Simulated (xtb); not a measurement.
# Molecular dynamics, with input and output: C3H11AsOSi (charge −1) (part 2 of 2)

Continued. System: C3H11AsOSi, charge −1, multiplicity 2. Method: GFN1-xTB, GBSA solvent dmso (xtb 6.7.1). The geometry comes from this level: GFN2-xTB.

Geometry of the input (Å):
```
C  -1.3401  -1.9415  0.1378
As 0.2455  -1.8558  1.3119
C  1.4944  -0.8940  0.0991
C  0.8637  0.2537  -0.6662
O  0.1182  1.0499  0.2129
Si -0.4596  2.5386  -0.0557
H  -1.1079  -2.5413  -0.7431
H  -2.1626  -2.4245  0.6653
H  -1.6598  -0.9506  -0.1731
H  -0.2019  -0.6283  2.0436
H  2.3118  -0.5131  0.7169
H  1.9240  -1.6078  -0.6098
H  0.1997  -0.1307  -1.4514
H  1.6351  0.8618  -1.1586
H  -1.3924  2.5429  -1.1902
H  0.6350  3.4645  -0.3647
H  -1.1034  2.7762  1.2252
```

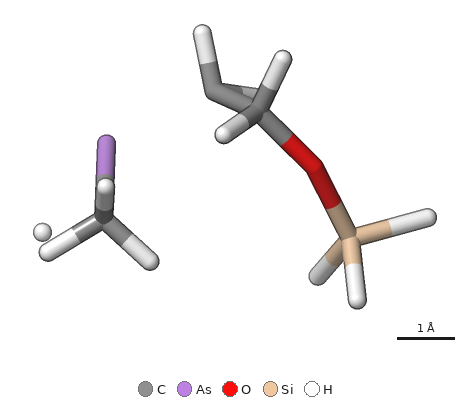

The geometry at step 10 of the log (stick view, seen at a tilt).

**Trajectory as extended XYZ, continued**
```
17
Properties=species:S:1:pos:R:3 step=1 time_fs=10.0 energy=-583.52712
C    -1.3682   -1.8902    0.1350
As    0.2522   -1.8711    1.3158
C     1.5034   -0.8681    0.1038
C     0.8736    0.2260   -0.6639
O     0.1094    1.0481    0.2261
Si   -0.4670    2.5498   -0.0734
H    -1.0186   -2.5082   -0.7172
H    -2.1223   -2.4596    0.6241
H    -1.8229   -1.0219   -0.2660
H    -0.4927   -0.2658    1.8959
H     2.3293   -0.4932    0.6605
H     1.9087   -1.6174   -0.6190
H     0.2376   -0.2373   -1.4472
H     1.5824    0.9007   -1.1750
H    -1.3814    2.6778   -1.0994
H     0.4895    3.6334   -0.2214
H    -0.9265    2.5980    1.3358
17
Properties=species:S:1:pos:R:3 step=2 time_fs=20.0 energy=-583.73383
C    -1.4120   -1.8793    0.0960
As    0.2622   -1.8867    1.3291
C     1.5584   -0.8895    0.1302
C     0.8841    0.1930   -0.6951
O     0.1095    1.0721    0.1678
Si   -0.4740    2.5821   -0.0579
H    -1.1670   -2.4692   -0.8324
H    -2.1354   -2.4521    0.5776
H    -1.8689   -0.9824   -0.1991
H    -0.7616   -0.1405    2.0934
H     2.3737   -0.4965    0.6454
H     1.9888   -1.6255   -0.6235
H     0.1351   -0.1705   -1.4405
H     1.6733    0.7221   -1.2681
H    -1.5718    2.7538   -1.0539
H     0.3941    3.7024   -0.1643
H    -1.0890    2.7628    1.2615
17
Properties=species:S:1:pos:R:3 step=3 time_fs=30.0 energy=-583.92297
C    -1.4319   -1.8990    0.0607
As    0.2677   -1.9045    1.3420
C     1.5814   -0.9187    0.1323
C     0.8960    0.1489   -0.7127
O     0.1454    1.1603    0.0247
Si   -0.5044    2.6129   -0.0030
H    -1.3022   -2.3297   -0.9742
H    -2.1609   -2.4055    0.5811
H    -1.7496   -0.9007   -0.0227
H    -1.0970   -0.0621    2.6239
H     2.3181   -0.4762    0.7090
H     2.0844   -1.6603   -0.5811
H     0.2319   -0.4098   -1.4226
H     1.6251    0.7651   -1.2832
H    -1.5391    2.6598   -1.0756
H     0.5391    3.6103   -0.3021
H    -1.2929    2.9931    1.1324
17
Properties=species:S:1:pos:R:3 step=4 time_fs=40.0 energy=-583.72852
C    -1.3919   -1.8929    0.0875
As    0.2636   -1.9225    1.3483
C     1.5591   -0.9153    0.1570
C     0.9275    0.1134   -0.7329
O     0.1963    1.2135   -0.1336
Si   -0.5502    2.6527    0.0409
H    -1.2955   -2.2595   -0.9806
H    -2.1773   -2.4457    0.4863
H    -1.6917   -0.8715    0.0480
H    -1.3053   -0.1257    3.0546
H     2.2791   -0.5090    0.7962
H     2.1343   -1.6119   -0.5504
H     0.1946   -0.3915   -1.4253
H     1.6967    0.5458   -1.4198
H    -1.3360    2.6109   -1.1092
H     0.5850    3.4771   -0.3342
H    -1.2399    3.0526    1.2701
17
Properties=species:S:1:pos:R:3 step=5 time_fs=50.0 energy=-584.16671
C    -1.3237   -1.8675    0.1458
As    0.2495   -1.9393    1.3516
C     1.5131   -0.9046    0.2183
C     0.9338    0.1070   -0.8012
O     0.2517    1.2530   -0.2589
Si   -0.5622    2.6696    0.0529
H    -0.9778   -2.2187   -0.8683
H    -2.0975   -2.4969    0.5004
H    -1.7744   -0.8829    0.0203
H    -1.2343   -0.4673    3.1913
H     2.2506   -0.4197    0.8209
H     2.0736   -1.6282   -0.4542
H     0.1828   -0.4359   -1.4212
H     1.7855    0.4338   -1.4221
H    -1.5630    2.8206   -1.0620
H     0.4205    3.7224   -0.0685
H    -1.0557    2.8408    1.4017
17
Properties=species:S:1:pos:R:3 step=6 time_fs=60.0 energy=-584.03239
C    -1.2631   -1.8377    0.1842
As    0.2326   -1.9562    1.3657
C     1.4554   -0.8435    0.2370
C     0.9330    0.0907   -0.8425
O     0.2790    1.3410   -0.3585
Si   -0.5356    2.6520    0.0440
H    -0.8644   -2.2211   -0.7864
H    -1.9557   -2.6140    0.4905
H    -1.7994   -0.8827   -0.0009
H    -0.9950   -0.9446    3.0977
H     2.1871   -0.3032    0.8510
H     2.0404   -1.6347   -0.2785
H     0.2878   -0.4486   -1.5537
H     1.7351    0.5031   -1.4665
H    -1.7792    3.0105   -0.6548
H     0.1935    3.9255    0.1335
H    -0.9828    2.3344    1.4046
17
Properties=species:S:1:pos:R:3 step=7 time_fs=70.0 energy=-584.04729
C    -1.2626   -1.8426    0.1585
As    0.2271   -1.9758    1.3948
C     1.4240   -0.7489    0.2208
C     0.9412    0.1502   -0.8905
O     0.3092    1.3812   -0.4830
Si   -0.5213    2.6285    0.0684
H    -0.9664   -2.0913   -0.8665
H    -2.0360   -2.5803    0.4752
H    -1.8236   -0.8546    0.0856
H    -1.0391   -1.2951    3.1433
H     2.0635   -0.1588    0.9326
H     2.1028   -1.4214   -0.3038
H     0.1759   -0.3225   -1.5019
H     1.8335    0.3761   -1.4729
H    -1.7540    2.9118   -0.5340
H     0.2208    3.8623    0.1394
H    -0.9091    1.9949    1.3510
17
Properties=species:S:1:pos:R:3 step=8 time_fs=80.0 energy=-584.08581
C    -1.3422   -1.8461    0.1094
As    0.2330   -1.9930    1.4259
C     1.4231   -0.6693    0.2094
C     0.9334    0.2198   -0.9619
O     0.3532    1.4265   -0.6144
Si   -0.5149    2.5825    0.1188
H    -1.0684   -2.0290   -0.9147
H    -2.1597   -2.5829    0.3773
H    -1.7346   -0.7864    0.2300
H    -1.4381   -1.6306    3.3332
H     1.9394    0.0379    0.9523
H     2.2249   -1.2195   -0.2188
H     0.2725   -0.3915   -1.5630
H     1.7557    0.4424   -1.6452
H    -1.7034    2.7671   -0.7785
H     0.3810    3.6839    0.1300
H    -0.8654    2.2363    1.4795
17
Properties=species:S:1:pos:R:3 step=9 time_fs=90.0 energy=-583.69431
C    -1.4002   -1.8459    0.1091
As    0.2356   -2.0002    1.4460
C     1.4374   -0.5782    0.2077
C     0.9538    0.1928   -1.0580
O     0.3546    1.4974   -0.6960
Si   -0.4985    2.5262    0.1547
H    -1.0968   -1.9698   -0.8986
H    -2.2719   -2.5558    0.3176
H    -1.8037   -0.7864    0.1813
H    -1.6461   -2.0757    3.2307
H     1.7954    0.1918    0.9864
H     2.2677   -1.1600   -0.0277
H     0.2250   -0.3317   -1.6440
H     1.8076    0.4738   -1.6688
H    -1.5954    2.7664   -0.7878
H     0.4316    3.6879    0.1315
H    -0.9051    2.4951    1.5348
17
Properties=species:S:1:pos:R:3 step=10 time_fs=100.0 energy=-584.13204
C    -1.4050   -1.8274    0.1492
As    0.2244   -1.9952    1.4517
C     1.4058   -0.5143    0.2174
C     0.9807    0.2025   -1.0846
O     0.3715    1.4647   -0.7520
Si   -0.4743    2.5125    0.1674
H    -1.0693   -2.0354   -0.8208
H    -2.2198   -2.6009    0.3881
H    -1.9077   -0.8308    0.1526
H    -1.3502   -2.5591    2.7194
H     1.6886    0.3446    0.9247
H     2.3035   -1.0057    0.0100
H     0.2529   -0.3310   -1.6785
H     1.8641    0.3254   -1.7183
H    -1.6693    2.8504   -0.5023
H     0.2918    3.7392    0.1715
H    -0.9741    2.2649    1.5420
17
Properties=species:S:1:pos:R:3 step=11 time_fs=110.0 energy=-584.08803
C    -1.3643   -1.8201    0.2008
As    0.1985   -1.9877    1.4514
C     1.3837   -0.4440    0.2074
C     0.9954    0.2021   -1.0737
O     0.3584    1.4461   -0.7653
Si   -0.4464    2.5048    0.1570
H    -1.0873   -2.0351   -0.7820
H    -2.0768   -2.6394    0.5306
H    -1.8794   -0.8573    0.1773
H    -0.7253   -3.0512    2.2565
H     1.6289    0.3649    0.9524
H     2.3373   -0.9016    0.0478
H     0.3343   -0.4581   -1.6365
H     1.8314    0.4915   -1.7534
H    -1.8153    2.8232   -0.3787
H     0.2890    3.7085    0.2930
H    -0.6636    1.7472    1.3787
17
Properties=species:S:1:pos:R:3 step=12 time_fs=120.0 energy=-584.03216
C    -1.3192   -1.8369    0.2422
As    0.1739   -1.9822    1.4544
C     1.4487   -0.3795    0.2130
C     1.0118    0.2418   -1.1013
O     0.2963    1.4679   -0.7903
Si   -0.4233    2.4711    0.1453
H    -1.1005   -2.0116   -0.7684
H    -2.1439   -2.5425    0.5292
H    -1.7781   -0.8719    0.3263
H    -0.5515   -3.9503    2.2475
H     1.6247    0.4081    0.9362
H     2.3753   -0.9391    0.0856
H     0.3065   -0.3669   -1.6889
H     1.8818    0.4968   -1.7456
H    -1.7495    2.7558   -0.3684
H     0.3750    3.6742    0.4353
H    -0.3962    1.6702    1.3690
17
Properties=species:S:1:pos:R:3 step=13 time_fs=130.0 energy=-583.82653
C    -1.3486   -1.8490    0.2544
As    0.1628   -1.9773    1.4616
C     1.4855   -0.3911    0.2544
C     1.0202    0.2993   -1.1127
O     0.2739    1.4474   -0.8944
Si   -0.4118    2.4482    0.1788
H    -1.0808   -1.9911   -0.7696
H    -2.1811   -2.5239    0.4873
H    -1.6204   -0.8403    0.3554
H    -0.2631   -4.2780    1.9777
H     1.7865    0.4301    0.8572
H     2.4644   -0.8897    0.0156
H     0.3992   -0.3990   -1.7324
H     1.9039    0.5390   -1.7433
H    -1.6630    2.7678   -0.3464
H     0.3749    3.6672    0.3387
H    -0.6001    2.0406    1.5942
17
Properties=species:S:1:pos:R:3 step=14 time_fs=140.0 energy=-584.14963
C    -1.3976   -1.8339    0.2255
As    0.1702   -1.9767    1.4694
C     1.4750   -0.3831    0.2402
C     1.0743    0.2467   -1.0798
O     0.2249    1.4620   -0.9381
Si   -0.3994    2.4387    0.2141
H    -1.1216   -2.0497   -0.8095
H    -2.2298   -2.4623    0.5154
H    -1.7907   -0.8632    0.2493
H     0.0182   -3.7613    1.5649
H     1.8127    0.3447    0.9100
H     2.3795   -1.0426   -0.0251
H     0.5315   -0.5145   -1.6988
H     1.9518    0.6369   -1.6216
H    -1.7178    2.8006   -0.4290
H     0.4084    3.6023    0.0664
H    -0.7736    2.1767    1.5637
17
Properties=species:S:1:pos:R:3 step=15 time_fs=150.0 energy=-584.21129
C    -1.4490   -1.8067    0.1808
As    0.1797   -1.9757    1.4838
C     1.4670   -0.3583    0.2110
C     1.1206    0.2535   -1.0632
O     0.1844    1.4184   -0.8940
Si   -0.4029    2.4455    0.1964
H    -1.2616   -2.1647   -0.8679
H    -2.1562   -2.5020    0.5659
H    -1.8805   -0.8472    0.1202
H     0.0516   -3.5452    1.0470
H     1.8561    0.3087    0.9197
H     2.2303   -1.1994    0.0473
H     0.5932   -0.4440   -1.7670
H     1.9912    0.5998   -1.6494
H    -1.6839    2.8019   -0.3990
H     0.5163    3.6055    0.1066
H    -0.5967    1.9817    1.5553
17
Properties=species:S:1:pos:R:3 step=16 time_fs=160.0 energy=-583.62440
C    -1.4736   -1.7952    0.1463
As    0.1801   -1.9737    1.4961
C     1.4772   -0.3733    0.2406
C     1.1092    0.3336   -1.1301
O     0.1872    1.3247   -0.8146
Si   -0.4066    2.4606    0.1523
H    -1.2599   -2.1689   -0.9063
H    -2.1888   -2.3960    0.6281
H    -1.8962   -0.8130    0.0866
H     0.0340   -3.8921    0.7815
H     1.9989    0.3748    0.8217
H     2.3038   -1.1266   -0.0432
H     0.6084   -0.4255   -1.7694
H     1.9523    0.8116   -1.6422
H    -1.6796    2.8538   -0.2454
H     0.4550    3.6023    0.4129
H    -0.3302    1.7775    1.4677
17
Properties=species:S:1:pos:R:3 step=17 time_fs=170.0 energy=-584.14846
C    -1.4494   -1.7792    0.1649
As    0.1748   -1.9819    1.4876
C     1.5296   -0.3807    0.1923
C     1.1087    0.3155   -1.1128
O     0.1509    1.3098   -0.7488
Si   -0.3982    2.4617    0.1365
H    -1.2584   -2.1888   -0.8941
H    -2.2794   -2.3313    0.4965
H    -1.7625   -0.7340    0.0775
H    -0.0113   -3.3912    1.2524
H     1.9797    0.4010    0.8579
H     2.3715   -1.0741   -0.0877
H     0.7174   -0.3245   -1.9189
H     1.9675    0.8230   -1.5838
H    -1.7785    2.8848   -0.2174
H     0.3695    3.6425    0.3462
H    -0.4888    1.8254    1.4396
17
Properties=species:S:1:pos:R:3 step=18 time_fs=180.0 energy=-584.21055
C    -1.3931   -1.7627    0.1971
As    0.1601   -1.9835    1.4776
C     1.6211   -0.3936    0.0834
C     1.1517    0.2935   -1.0827
O     0.1254    1.2980   -0.7522
Si   -0.4221    2.4794    0.1728
H    -1.1052   -2.1224   -0.8471
H    -2.2852   -2.2220    0.5181
H    -1.5808   -0.6746    0.0759
H    -0.1996   -3.8675    1.8110
H     1.8740    0.3478    0.9034
H     2.4627   -1.0617   -0.0820
H     0.6633   -0.3639   -1.8022
H     1.9419    0.8929   -1.5768
H    -1.7259    2.8167   -0.4431
H     0.4359    3.6744    0.0059
H    -0.7700    2.1468    1.5459
17
Properties=species:S:1:pos:R:3 step=19 time_fs=190.0 energy=-584.01076
C    -1.3095   -1.7408    0.2221
As    0.1468   -1.9907    1.4678
C     1.6967   -0.4855    0.1187
C     1.1429    0.3446   -1.1423
O     0.1301    1.2743   -0.7383
Si   -0.4699    2.5073    0.1923
H    -1.0851   -2.1821   -0.7898
H    -2.2318   -2.1606    0.5525
H    -1.4720   -0.6342    0.1609
H    -0.4545   -3.7076    2.1295
H     2.0440    0.3024    0.8868
H     2.6045   -0.9271   -0.2378
H     0.7166   -0.4118   -1.7880
H     1.8979    0.8613   -1.7694
H    -1.5885    2.7555   -0.6134
H     0.4990    3.5532   -0.0986
H    -0.7569    2.4797    1.6336
```

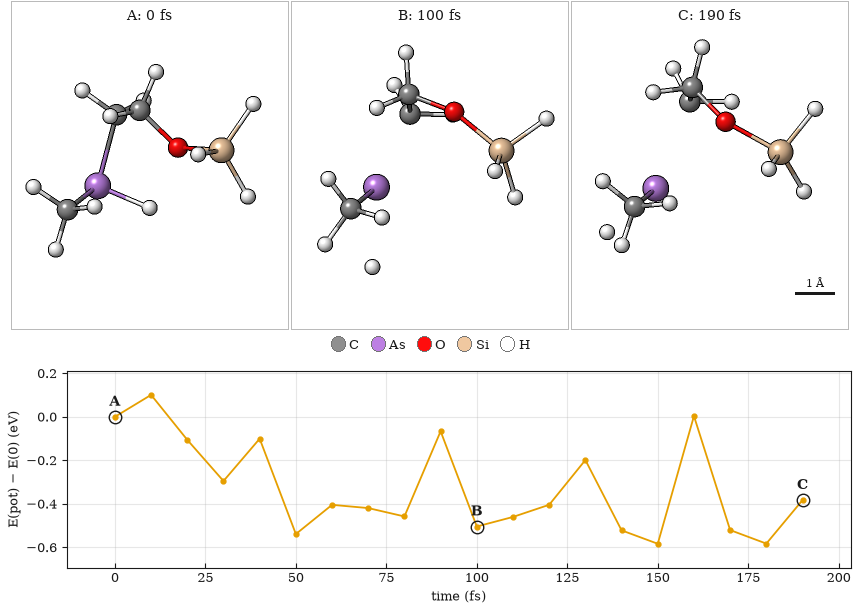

Frames of the molecular dynamics (ball-and-stick, seen at a tilt) above the curves, on which the letters mark them. The trajectory kept here has 20 frames over 190 fs. The potential energy ends 0.383 eV below its first value. After an unweighted best fit of the last frame on the first, the root-mean-square displacement is 0.91 Å, and H10 has moved furthest (2.88 Å).

**Key numbers**

| quantity | value |
| --- | --- |
| outcome | finished |
| trajectory | 20 frames kept, 190 fs |
| electrons treated | 39 |
| potential energy (first step) | −21.447931 hartree |
| dispersion energy (first step) | −0.007385 hartree |
| solvation energy (first step) | −0.081150 hartree |
| basis functions (first step) | 58 |
| hardware | 1 thread of Arm Neoverse N1, 60 GiB of memory available, shared host |
| wall time | 4.9 s |
| peak memory | 0.071 GiB |

**Notes**

So short a trajectory is not equilibrated.
